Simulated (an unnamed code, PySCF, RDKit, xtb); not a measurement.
# CHFLiSi: a search for the lowest isomer

Given the formula CHFLiSi (odd number of electrons) and nothing else, which arrangement of the atoms is the most stable in the gas at 298.15 K, and what are its properties?

The funnel: GFN2-xTB relaxations, single points with a density functional, relaxations at B3LYP/6-31G*, harmonic vibrations, and a last energy at a higher level. All values are calculated.

6 further runs of the same task are left out: 6 set aside as unsound or not needed.

## 1. Drawing up candidates

A program enumerates the bonding patterns with one Lewis structure each (two rings at most, one unusual centre or charged pair), with their diastereomers. O–O, O–halogen and N–halogen bonds and N–N–N chains are not drawn. That gives 16 candidates.

c037 [CH]=[Si+][Li-][F]; c095 F[C]1[Li-][SiH+]1; c118 [LiH-]/[Si+]=[C]/F; c164 F[Si+]1[Li-][CH]1; c180 [Li]/[SiH]=[C]/F; c283 [Li]/[SiH]=[C]\F; c451 [LiH-]/[Si+]=[C]\F; c516 [Li]/[CH]=[Si]\F; c517 [Li]/[Si]=C\F; c590 [Li][C](F)=[SiH]; c621 [F][Li-][C+]=[SiH]; c652 [Li][Si](=[CH])F; c688 [Li]/[C]=[SiH]/F; c798 [Li]/[CH]=[Si]/F; c800 [Li]/[Si]=C/F; c877 [Li]/[C]=[SiH]\F.

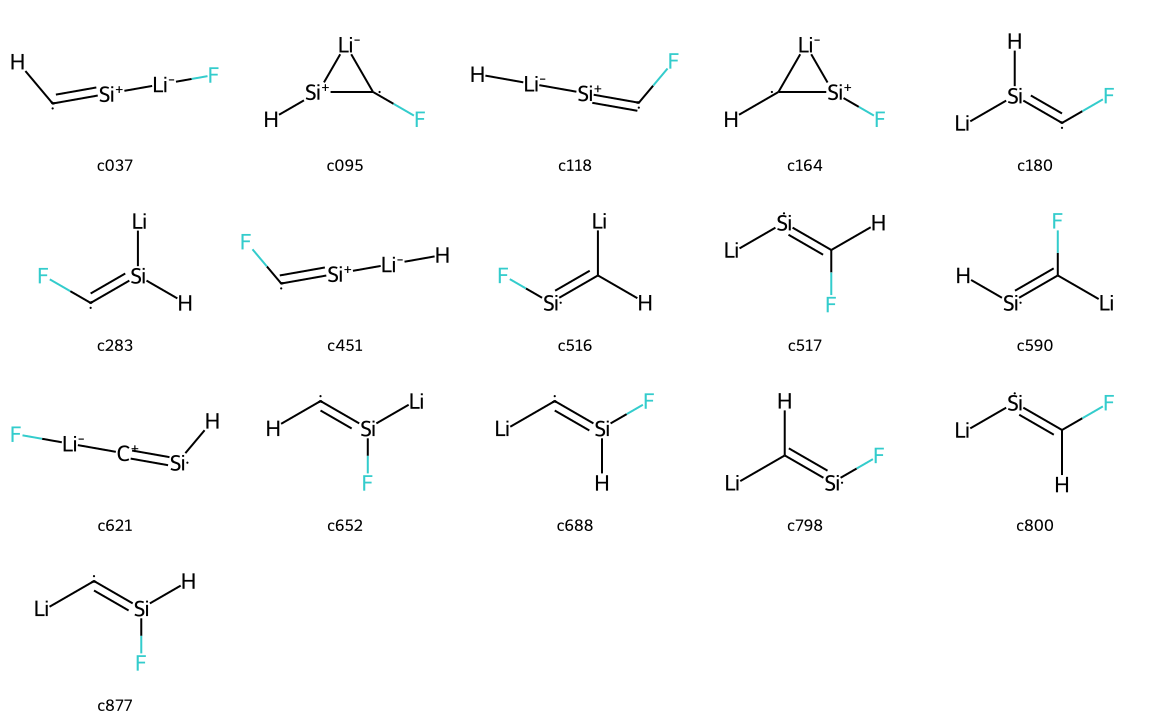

Structural formulas of the candidates.

Candidates are built by distance geometry, with a force field where one applies, in up to four conformers (letters a to d). 10 starts with atoms placed at random are added, to find patterns that the rules miss.

## 2. Search with GFN2-xTB

All 26 starts are relaxed the same way. One of them, c800a (enumerated, embedded by distance geometry and UFF), in full:

The input, start.xyz:

```xyz
5
c800a
C     -1.831227     0.218702    -0.015422
F     -0.881452     0.348763    -1.033455
Li    -3.944022    -1.502878     2.277613
Si    -2.302263    -1.302490     0.470074
H     -2.140700     1.090427     0.530381
```

The run is started by

```
$ xtb start.xyz --gfn 2 --opt --uhf 1
```

The log of the run, cut to the lines that bear on the results:

```text
* xtb version 6.7.1
[...]
          :  # basis functions                  23          :
[...]
          :  # electrons                        17          :
[...]
          :  Hamiltonian                  GFN2-xTB          :
[...]
          :  net charge                          0          :
          :  unpaired electrons                  1          :
[...]
   *** convergence criteria satisfied after 16 iterations ***
[...]
   *** GEOMETRY OPTIMIZATION CONVERGED AFTER 16 ITERATIONS ***
[...]
   *** convergence criteria satisfied after 3 iterations ***
[...]
         ::                     SUMMARY                     ::
         :::::::::::::::::::::::::::::::::::::::::::::::::::::
         :: total energy              -9.255229816945 Eh    ::
         :: gradient norm              0.000666768668 Eh/a0 ::
         :: HOMO-LUMO gap              1.026865504551 eV    ::
         ::.................................................::
         :: SCC energy                -9.315301680447 Eh    ::
         :: -> isotropic ES            0.030679331684 Eh    ::
         :: -> anisotropic ES          0.003899902139 Eh    ::
         :: -> anisotropic XC         -0.007853844080 Eh    ::
         :: -> dispersion             -0.002112951949 Eh    ::
         :: repulsion energy           0.060071863502 Eh    ::
         :: add. restraining           0.000000000000 Eh    ::
         :: total charge              -0.000000000021 e     ::
         :::::::::::::::::::::::::::::::::::::::::::::::::::::
[...]
         9        1.0000           -0.2379000              -6.4736 (HOMO)
        10                         -0.2001634              -5.4467 (LUMO)
[...]
     #   Z          covCN         q      C6AA      α(0)
     1   6          2.593    -0.068    29.694     8.910
     2   9          0.786    -0.289    12.191     4.124
     3   3          0.831     0.205    46.468    21.317
     4  14          1.720     0.150   196.845    29.822
     5   1          0.925     0.001     3.038     2.726
[...]
     #   Z sym  total        # sym  WBO       # sym  WBO       # sym  WBO
 ---------------------------------------------------------------------------
     1   6      3.756 --     4      1.763     5      0.960     2      0.916
                             3      0.117
     2   9      1.018 --     1      0.916
     3   3      1.188 --     4      1.051     1      0.117
     4  14      2.916 --     1      1.763     3      1.051
     5   1      1.000 --     1      0.960
 ---------------------------------------------------------------------------
[...]
molecular dipole:
                 x           y           z       tot (Debye)
 q only:       -1.582      -1.259       1.687
   full:       -2.383      -1.779       2.551       9.958
molecular quadrupole (traceless):
[...]
          | TOTAL ENERGY               -9.255229816945 Eh   |
          | GRADIENT NORM               0.000666768668 Eh/α |
          | HOMO-LUMO GAP               1.026865504551 eV   |
           -------------------------------------------------
[...]
```

## 3. The minima found

26 of the 26 relaxations converged; 15 ended on a minimum already found. 11 distinct structures remain:

```
label             start           SMILES after     spin  energy (kcal/mol)           note
c652a  drawn and random      [CH][Si][Li][F] ‡  doublet                0.0  bonds changed
c516a  drawn and random    [F][Li]1[CH][Si]1 ‡  doublet                0.2  bonds changed
c798a             drawn    [F][Si]1[Li][CH]1 ‡  doublet               14.8  bonds changed
 c534  random and drawn    [Li]1[F][CH][Si]1 ‡  doublet               22.9               
c621a             drawn      [F][Li][C][SiH] ‡  doublet               23.5               
c877a             drawn       [Li]/[C]=[SiH]\F  doublet               24.0               
c800a             drawn          [Li]/[Si]=C/F  doublet               36.3               
 c732            random    [LiH]1[F][C][Si]1 ‡  doublet               41.7               
c118a             drawn      [LiH][Si][C][F] ‡  doublet               43.6               
c095a             drawn  [F]1[Li]2[SiH][C]12 ‡  doublet               48.2  bonds changed
c180a  drawn and random    [F][C]1[Li][SiH]1 ‡  doublet               52.3  bonds changed
```

‡ marks the bonded skeleton alone, with all bonds drawn single: no Lewis structure was assigned that passes a check against the bond lengths.

GFN2-xTB has no spin polarisation, so it can't rank spin states and is rough for open shells.

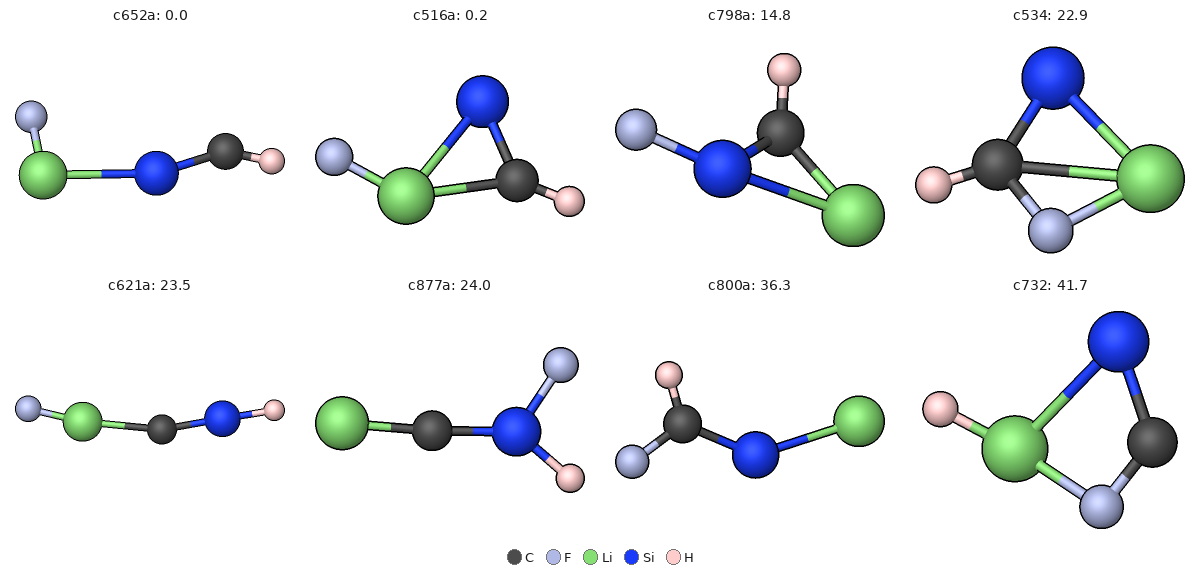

The 8 lowest minima that did not fall apart, with their GFN2-xTB energies in kcal/mol.

## 4. Single points on the low minima

A choice of the minima (the low ones first, few conformers of a pattern, up to a cap) and the lowest that fell apart get a single point at r2SCAN-D4/def2-SVP on the tight-binding geometry, and one at HF/STO-3G for comparison. The first, c652a:

The input, input.yaml:

```yaml
crystal:
  periodic: [false, false, false]
  atoms:
    - {symbol: C, position_ang: [-0.433775, -0.582135, 0.241268]}
    - {symbol: F, position_ang: [-4.475678, 1.341297, 0.254970]}
    - {symbol: Li, position_ang: [-4.625062, -0.087475, 0.917469]}
    - {symbol: Si, position_ang: [-2.110814, -0.692607, 0.634090]}
    - {symbol: H, position_ang: [0.519455, -1.073791, 0.241442]}
basis:
  gaussian:
    orbitals: def2-SVP
magnetization:
  spin_polarized: true
  initial_magnetization: 1
hamiltonian:
  xc: {name: r2SCAN}
  dispersion: d4
scf:
  lower_state_search: off
```

The run is started by

```
$ dft run input.yaml --threads 1 --pin off --max-ram 2610MiB --events-out events.jsonl --progress --plain --runs-dir runs
```

The log of the run:

```text
Warning: RAYON_NUM_THREADS=1 ignored (pool sized by the plan → 1); use --threads N
Functional definition: r2SCAN
  name "r2SCAN"
  parameter k0 = 0.174
  parameter k1 = 0.065
  parameter a1 = 4.9479
  exchange = r2scan_x(k0 = k0, k1 = k1, a1 = a1)
  correlation = r2scan_c
these checks for a lower state are left out or cut short: stability, starts, cluster_reference, orbital_swaps, neighbouring_geometries, increment
696 factors; their error is unknown
mean field evaluation 1: about -11829.9264 eV, gradient 4.8e1 eV
mean field evaluation 2: about -11655.7095 eV, gradient 1.7e2 eV
mean field evaluation 4: about -11823.3232 eV, gradient 5.2e1 eV
mean field evaluation 8: about -11841.3571 eV, gradient 1.2e-1 eV
mean field -11841.35734701 eV, -435.1618561423 hartree, gradient 2.8e-6 eV, S^2 0.786375; 0 other end points of the search recorded, 0 dependent functions left out
reference -11841.35740858 eV, -435.1618584048 hartree; 17, 16 occupied and 43, 44 virtual orbitals, 696 factors
Total energy: -11841.37464008 eV, -435.1624916510 hartree
Checks for a lower state left out: stability, starts, cluster_reference, orbital_swaps, neighbouring_geometries, increment
```

Run time: 4.2 s. Hardware: 1 thread of Arm Neoverse V1, shared host.

Relative energies in kcal/mol, each column from its lowest structure that stays in one piece:

```
label               SMILES     spin  GFN2-xTB  HF/STO-3G  r2SCAN-D4/def2-SVP
c798a  [F][Si]1[Li][CH]1 ‡  doublet      14.8       33.0                 0.0
 c534  [Li]1[F][CH][Si]1 ‡  doublet      22.9        0.0                10.6
c877a     [Li]/[C]=[SiH]\F  doublet      24.0       54.9                13.1
c516a  [F][Li]1[CH][Si]1 ‡  doublet       0.2       34.8                21.5
c800a        [Li]/[Si]=C/F  doublet      36.3       17.7                24.9
c652a    [CH][Si][Li][F] ‡  doublet       0.0       45.6                25.2
c621a    [F][Li][C][SiH] ‡  doublet      23.5      107.0                73.0
```

‡ marks the bonded skeleton alone, with all bonds drawn single: no Lewis structure was assigned that passes a check against the bond lengths.

## 5. Refinement at B3LYP/6-31G*

3 candidates are relaxed at B3LYP/6-31G* (chosen among the lowest in one piece). The first, c798a:

The input, input.yaml:

```yaml
crystal:
  periodic: [false, false, false]
  atoms:
    - {symbol: C, position_ang: [-1.836271, -0.908282, 0.634871]}
    - {symbol: F, position_ang: [-1.986184, 1.826020, -0.515969]}
    - {symbol: Li, position_ang: [-3.494687, -1.912970, 0.804771]}
    - {symbol: Si, position_ang: [-2.802822, 0.487285, 0.052602]}
    - {symbol: H, position_ang: [-1.018692, -0.635497, 1.318065]}
basis:
  gaussian:
    orbitals: 6-31G_st_-spherical.json
magnetization:
  spin_polarized: true
  initial_magnetization: 1
hamiltonian:
  xc: {name: B3LYP}
relax:
  f_tol: 0.003
```

The basis set 6-31G* is read from a file made from the Basis Set Exchange's data (not shown).

The run is started by

```
$ dft run input.yaml --threads 1 --pin off --max-ram 2610MiB --events-out events.jsonl --progress --plain --runs-dir runs
```

The log of the run, cut to the lines that bear on the results:

```text
Warning: RAYON_NUM_THREADS=1 ignored (pool sized by the plan → 1); use --threads N
[...]
Functional definition: B3LYP
  name "B3LYP"
[...]
657 factors; integrals over basis functions are off by at most 4.2e-4 eV
[...]
mean field -11850.66405243 eV, -435.5038712583 hartree, gradient 2.0e-5 eV, S^2 0.777011; 2 other end points of the search recorded, 0 dependent functions left out
[...]
reference -11850.66428397 eV, -435.5038797671 hartree; 17, 16 occupied and 45, 46 virtual orbitals, 657 factors
relax step   1: F+E_penalty+E_count = -11850.66405243 eV  Δ(F+E_penalty+E_count) = +0.000e0 eV  max|allowed force component| = 7.435e-1 eV/Å  Δτ_max = 0.0000 Å  (56 SCF iters, accepted)
[...]
relax step   5: F+E_penalty+E_count = -11850.79082158 eV  Δ(F+E_penalty+E_count) = +9.223e-3 eV  max|allowed force component| = 1.395e0 eV/Å  Δτ_max = 0.1999 Å  (43 SCF iters, rejected (line search))
[...]
657 factors; integrals over basis functions are off by at most 3.9e-4 eV
mean field -11850.89405951 eV, -435.5123238625 hartree, gradient 2.2e-5 eV, S^2 0.761183; 3 other end points of the search recorded, 0 dependent functions left out
[...]
reference -11850.89429432 eV, -435.5123324917 hartree; 17, 16 occupied and 45, 46 virtual orbitals, 657 factors
Total energy: -11850.89429432 eV, -435.5123324917 hartree
Atom 0 at    -1.748623    -0.604539     0.844876 Å, force     0.001120    -0.002912    -0.000454 eV/Å
Atom 1 at    -2.225901     1.583736    -0.891174 Å, force    -0.001206    -0.000771     0.001271 eV/Å
Atom 2 at    -3.382930    -1.814366     0.463004 Å, force    -0.000438     0.000101    -0.000306 eV/Å
Atom 3 at    -2.799017     0.715459     0.381944 Å, force     0.000962     0.001983    -0.001119 eV/Å
Atom 4 at    -0.982184    -1.023734     1.495691 Å, force    -0.000437     0.001598     0.000607 eV/Å
Dipole moment:    -0.493356    -1.182289     0.184884 e Å
```

Run time: 78 s. Hardware: 1 thread of Arm Neoverse V1, shared host.

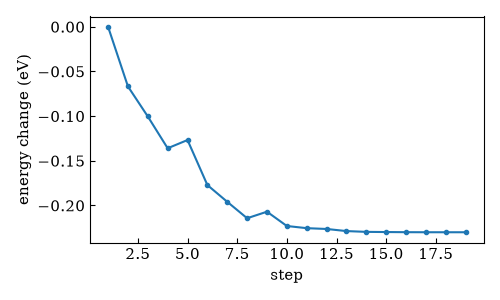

Energy along the run, all evaluated steps.

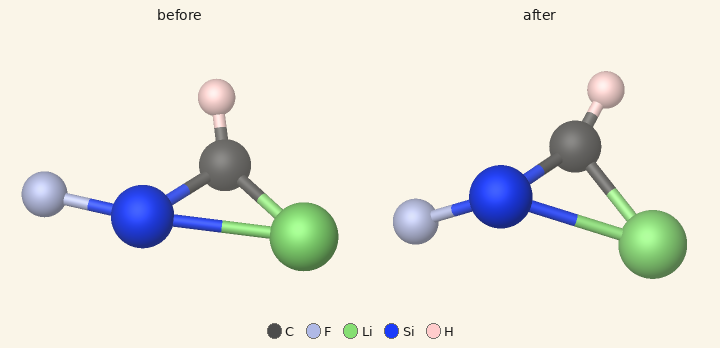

Before and after, at one scale.

After the run. Bond lengths: C1–Li3 2.069 Å, C1–Si4 1.749 Å, F2–Si4 1.644 Å, C1–H5 1.089 Å. Angles: Li3–C1–Si4 85.3°, C1–Si4–F2 113.2°, Li3–C1–H5 116.2°, Si4–C1–H5 150.6°.

## 6. Ranking at B3LYP/6-31G*

```
label     spin  r2SCAN-D4/def2-SVP (kcal/mol)  B3LYP/6-31G*, relaxed (kcal/mol)  time                                 note
c798a  doublet                            0.0                               0.0  78 s                                     
 c534  doublet                           10.6                               9.8  63 s  rearranged to [F]1[Li]2[Si][CH]12 ‡
c877a  doublet                           13.1                              18.0  45 s
```

‡ marks the bonded skeleton alone, with all bonds drawn single: no Lewis structure was assigned that passes a check against the bond lengths.

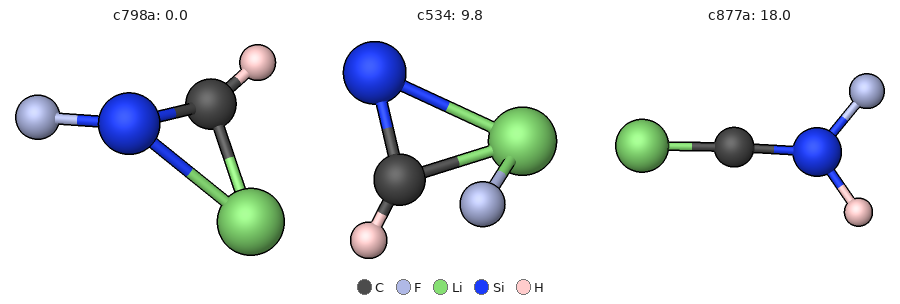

The relaxed structures, with energies at B3LYP/6-31G* in kcal/mol.

## 7. Are they minima? Harmonic frequencies

The lowest few in one piece go on as finalists. Harmonic vibrations at B3LYP/6-31G* test each finalist and give the zero-point energy and the thermal terms. The first, c798a:

The input, input.yaml:

```yaml
crystal:
  periodic: [false, false, false]
  atoms:
    - {symbol: C, position_ang: [-1.748623, -0.604539, 0.844876]}
    - {symbol: F, position_ang: [-2.225901, 1.583736, -0.891174]}
    - {symbol: Li, position_ang: [-3.382930, -1.814366, 0.463004]}
    - {symbol: Si, position_ang: [-2.799017, 0.715459, 0.381944]}
    - {symbol: H, position_ang: [-0.982184, -1.023734, 1.495691]}
basis:
  gaussian:
    orbitals: 6-31G_st_-spherical.json
magnetization:
  spin_polarized: true
  initial_magnetization: 1
hamiltonian:
  xc: {name: B3LYP}
scf:
  lower_state_search: off
phonons: {}
```

The basis set 6-31G* is read from a file made from the Basis Set Exchange's data (not shown).

The run is started by

```
$ dft run input.yaml --threads 1 --pin off --max-ram 2610MiB --events-out events.jsonl --progress --plain --runs-dir runs
```

The log of the run, cut to the lines that bear on the results:

```text
Warning: RAYON_NUM_THREADS=1 ignored (pool sized by the plan → 1); use --threads N
[... 2 set-up lines as earlier in the session ...]
[...]
657 factors; integrals over basis functions are off by at most 3.9e-4 eV
[...]
mean field -11850.89405974 eV, -435.5123238709 hartree, gradient 9.2e-6 eV, S^2 0.761183; 0 other end points of the search recorded, 0 dependent functions left out
[...]
reference -11850.89429570 eV, -435.5123325424 hartree; 17, 16 occupied and 45, 46 virtual orbitals, 657 factors
[...]
657 factors; integrals over basis functions are off by at most 3.9e-4 eV
[...]
mean field -11850.89397012 eV, -435.5123205776 hartree, gradient 2.1e-6 eV, S^2 0.761192; 0 other end points of the search recorded, 0 dependent functions left out
[...]
reference -11850.89420608 eV, -435.5123292487 hartree; 17, 16 occupied and 45, 46 virtual orbitals, 657 factors
[...]
mean field -11850.89401920 eV, -435.5123223810 hartree, gradient 1.6e-6 eV, S^2 0.761178; 0 other end points of the search recorded, 0 dependent functions left out
[...]
reference -11850.89425513 eV, -435.5123310516 hartree; 17, 16 occupied and 45, 46 virtual orbitals, 657 factors
Total energy: -11850.89429570 eV, -435.5123325424 hartree
Atom 0 at    -1.748623    -0.604539     0.844876 Å, force     0.001147    -0.002907    -0.000421 eV/Å
Atom 1 at    -2.225901     1.583736    -0.891174 Å, force    -0.001205    -0.000783     0.001293 eV/Å
Atom 2 at    -3.382930    -1.814366     0.463004 Å, force    -0.000441     0.000109    -0.000303 eV/Å
Atom 3 at    -2.799017     0.715459     0.381944 Å, force     0.000945     0.001987    -0.001150 eV/Å
Atom 4 at    -0.982184    -1.023734     1.495691 Å, force    -0.000447     0.001594     0.000581 eV/Å
Dipole moment:    -0.493349    -1.182296     0.184878 e Å
Vibrations: 61.63 172.18 207.30 341.47 542.57 600.03 789.07 882.66 3188.42 cm⁻¹, zero-point energy 0.420637 eV
Checks for a lower state left out: stability, starts, cluster_reference, orbital_swaps, neighbouring_geometries, increment
```

Wall time 64 s (1 thread of Arm Neoverse V1, shared host).

## 8. Thermal terms of the finalists

At 298.15 K and 1 atm, ideal gas, rigid rotor and harmonic oscillator:

```
label                 SMILES     spin  point group  lowest mode (cm⁻¹)  zero-point (kcal/mol)  G − E (kcal/mol)
c798a    [F][Si]1[Li][CH]1 ‡  doublet           C1                  62                    9.7              -9.1
 c534  [F]1[Li]2[Si][CH]12 ‡  doublet           C1                 191                   11.4              -6.4
c877a       [Li]/[C]=[SiH]\F  doublet           Cs                  86                    9.3              -9.0
```

Chiral structures get −RT ln 2 for their mirror image.

‡ marks the bonded skeleton alone, with all bonds drawn single: no Lewis structure was assigned that passes a check against the bond lengths.

## 9. The final energy

Single points at CCSD(T)/def2-TZVP on the refined geometries decide the order.

c798a, CCSD(T)/def2-TZVP:

Edit input.yaml of step 7 so:

```diff
@@ -10,3 +10,3 @@
   gaussian:
-    orbitals: 6-31G_st_-spherical.json
+    orbitals: def2-TZVP
 magnetization:
@@ -14,6 +14,6 @@
   initial_magnetization: 1
-hamiltonian:
-  xc: {name: B3LYP}
+correlation:
+  method: ccsd_t
+  frozen_orbitals: {Si: 5, C: 1, H: 0, F: 1, Li: 0}
 scf:
-  lower_state_search: off
-phonons: {}
+  omitted_lower_state_checks: [cluster_reference]
```

The run is started by

```
$ dft run input.yaml --threads 1 --pin off --max-ram 2610MiB --events-out events.jsonl --progress --plain --runs-dir runs
```

The log of the run, cut to the lines that bear on the results:

```text
Warning: RAYON_NUM_THREADS=1 ignored (pool sized by the plan → 1); use --threads N
Functional definition: HF
  name "HF"
[...]
826 factors; integrals over basis functions are off by at most 8.3e-4 eV
[...]
mean field -11817.99762217 eV, -434.3034020882 hartree, gradient 5.3e-6 eV, S^2 0.907646; 9 other end points of the search recorded, 0 dependent functions left out
7 core orbitals not correlated: weight in the atoms' cores, before any rotation towards them, 1.000 or more for the frozen orbitals, at most 0.000 for the correlated occupied ones
reference -11817.99762217 eV, -434.3034020882 hartree; 10, 9 occupied and 102, 103 virtual orbitals, 826 factors
second order -14.29081711 eV of doubles, -0.00000000 eV of singles
cycle   1  -14.57588558 eV  change   -2.9e-1 eV  update   1.0e-1
[...]
cycle  18  -15.15846090 eV  change   -6.3e-6 eV  update   2.3e-5
perturbative correction -0.59187150 eV, -0.0217508764 hartree
Total energy: -11833.74795457 eV, -434.8822161280 hartree
Checks for a lower state left out: cluster_reference
```

Wall time 69 s (1 thread of Arm Neoverse V1, shared host); peak memory 1.1 GiB.

## 10. c534 at CCSD(T)/def2-TZVP

The input, input.yaml:

```yaml
crystal:
  periodic: [false, false, false]
  atoms:
    - {symbol: C, position_ang: [0.355379, -0.087317, 0.705075]}
    - {symbol: F, position_ang: [0.264432, -1.151921, -0.388946]}
    - {symbol: Li, position_ang: [-0.284069, 0.225362, -1.305585]}
    - {symbol: Si, position_ang: [1.228473, 1.429737, 0.433956]}
    - {symbol: H, position_ang: [-0.184215, -0.547269, 1.530340]}
basis:
  gaussian: {orbitals: def2-TZVP}
magnetization: {spin_polarized: true, initial_magnetization: 1}
correlation: {method: ccsd_t, frozen_orbitals: {Si: 5, C: 1, H: 0, F: 1, Li: 0}}
scf: {omitted_lower_state_checks: [cluster_reference]}
```

The run is started by

```
$ dft run input.yaml --threads 1 --pin off --max-ram 2610MiB --events-out events.jsonl --progress --plain --runs-dir runs
```

The log of the run, cut to the lines that bear on the results:

```text
Warning: RAYON_NUM_THREADS=1 ignored (pool sized by the plan → 1); use --threads N
[... 2 set-up lines as earlier in the session ...]
[...]
830 factors; integrals over basis functions are off by at most 8.6e-4 eV
[...]
mean field -11816.92408242 eV, -434.2639502302 hartree, gradient 2.3e-6 eV, S^2 0.996103; 4 other end points of the search recorded, 0 dependent functions left out
7 core orbitals not correlated: weight in the atoms' cores, before any rotation towards them, 1.000 or more for the frozen orbitals, at most 0.000 for the correlated occupied ones
reference -11816.92408242 eV, -434.2639502302 hartree; 10, 9 occupied and 102, 103 virtual orbitals, 830 factors
second order -14.47577155 eV of doubles, -0.00000000 eV of singles
cycle   1  -14.71352362 eV  change   -2.4e-1 eV  update   1.2e-1
[...]
cycle  15  -15.40475129 eV  change   -5.8e-6 eV  update   1.7e-5
perturbative correction -0.64782585 eV, -0.0238071608 hartree
Total energy: -11832.97665956 eV, -434.8538715592 hartree
Checks for a lower state left out: cluster_reference
```

Wall time 67 s (1 thread of Arm Neoverse V1, shared host); peak memory 1.1 GiB.

[end of part 1 of 2]
